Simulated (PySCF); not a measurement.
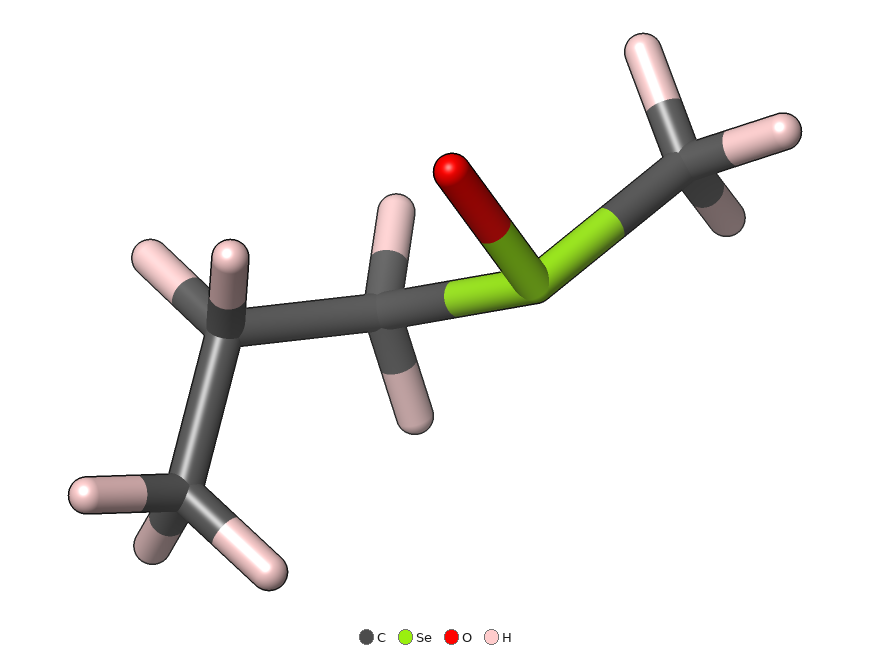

Geometry: a frame of a GFN2-xTB molecular-dynamics simulation, not a minimum. Level of theory: PBE0/pcSseg-1, gas phase (PySCF 2.14.0).

**What is the dipole moment?**

3.99 D.

**Give the HOMO energy (Kohn–Sham orbital) at this level.**

−6.45 eV.

**What is the HOMO–LUMO gap?**

6.84 eV.

Time and hardware: the PBE0/pcSseg-1 NMR shielding run behind this (16 atoms in its input) took 76 s of wall time on one thread (processor not recorded).
